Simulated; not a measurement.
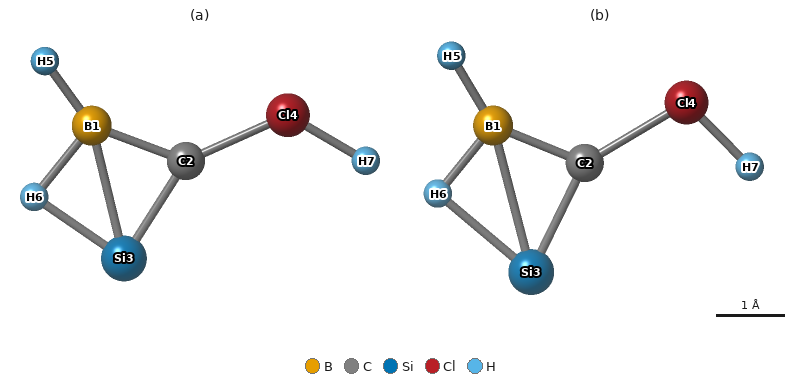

The structure of CH3BClSi (charge +1) before (left) and after (right) a relaxation, at one scale.

Style: ball-and-stick. Shown face on.

It is one of the separated reactants of a reaction.

All numbers below come from RKS PBE-D4/def2-SVP.

Input
```yaml
crystal:
  periodic: [false, false, false]
  atoms:
    - {symbol: B, position_ang: [-0.600994, 0.709406, -0.220963]}
    - {symbol: C, position_ang: [-0.180638, -0.623249, -0.721522]}
    - {symbol: Si, position_ang: [0.797479, -0.456454, 0.672837]}
    - {symbol: Cl, position_ang: [-0.599770, -1.570547, -2.004881]}
    - {symbol: H, position_ang: [-1.297938, 1.648258, -0.386173]}
    - {symbol: H, position_ang: [0.107588, 0.976576, 0.903850]}
    - {symbol: H, position_ang: [-0.057384, -2.748624, -2.299589]}
basis:
  gaussian: {orbitals: def2-SVP}
total_charge: 1
hamiltonian: {xc: pbe, dispersion: d4}
relax: {f_tol: 0.03, max_steps: 250}
```

Command:
```bash
dft run in.yaml --threads 2 --pin off --events-out ev --progress --plain --max-ram 4352MiB
```

Q: Describe what moved and what it gained.

A: The largest move after the best rigid fit is that of H7, 0.25 Å. By element the largest moves are H 0.25 Å, Si 0.23 Å, Cl 0.19 Å, C 0.03 Å, B 0.02 Å. Near-neighbour distances that change, for instance: B1–Si3 2.028 → 2.247 Å, Si3–H6 1.607 → 1.804 Å, C2–Cl4 1.649 → 1.748 Å, C2–Si3 1.711 → 1.802 Å. Bond angles that change, for instance: C2–Cl4–H7 125.3° → 103.4°, C2–Si3–H6 87.6° → 75.7°, B1–C2–Cl4 134.9° → 126.7°. Over 4 accepted moves (6 points after the start) the energy falls by 0.849 eV. The largest force component goes from 3.1 to 0.021 eV/Å. The line search rejected the trial steps at points 3, 5 of the run.

Cost: the run behind this (7 atoms in its input) took 9 s of wall time on 2 threads of Arm Neoverse V2. The host was shared with other jobs. The program was a development build.
